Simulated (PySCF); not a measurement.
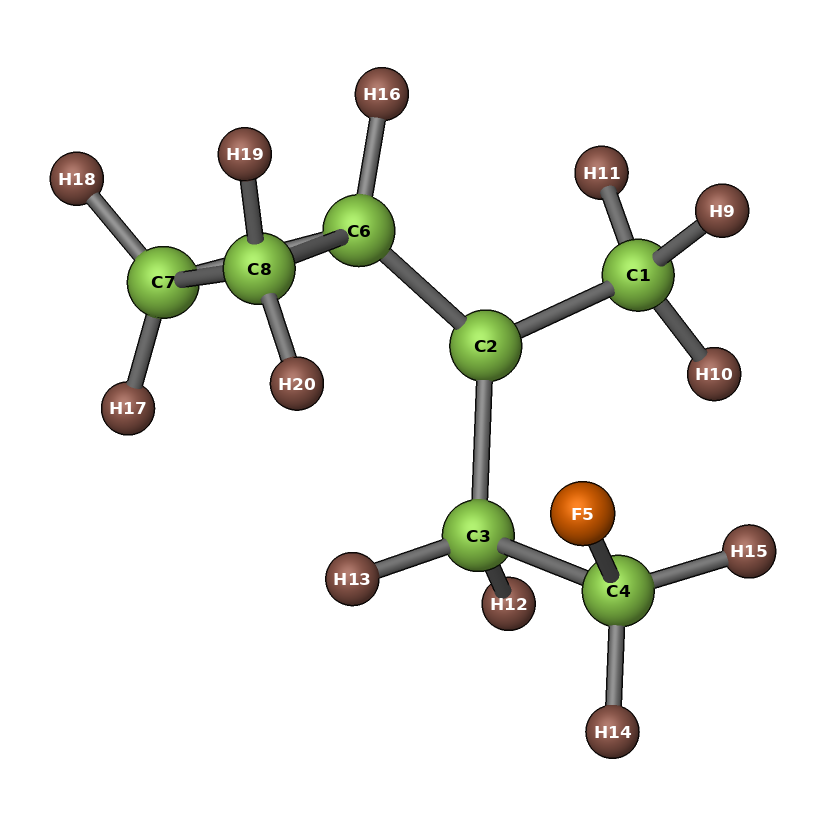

The questions are on isotropic NMR shieldings of the C atoms. Charge +1, singlet. Geometry: an end point of a reaction path computed with GFN2-xTB. Properties computed with GIAO PBE0/pcSseg-1 NMR shielding, non-relativistic, gas phase (PySCF 2.14.0).

List the isotropic NMR shieldings of the C atoms.

```tsv
atom	σ (ppm)
C1	144.0
C2	−121.0
C3	135.1
C4	98.6
C6	123.0
C7	132.2
C8	133.6
```

The PBE0/pcSseg-1 NMR shielding run behind this (20 atoms in its input) needed 37 s of wall time on one thread of Intel Xeon Platinum 8259CL, with a peak memory of 0.87 GiB. The host was shared, so the time is rough.
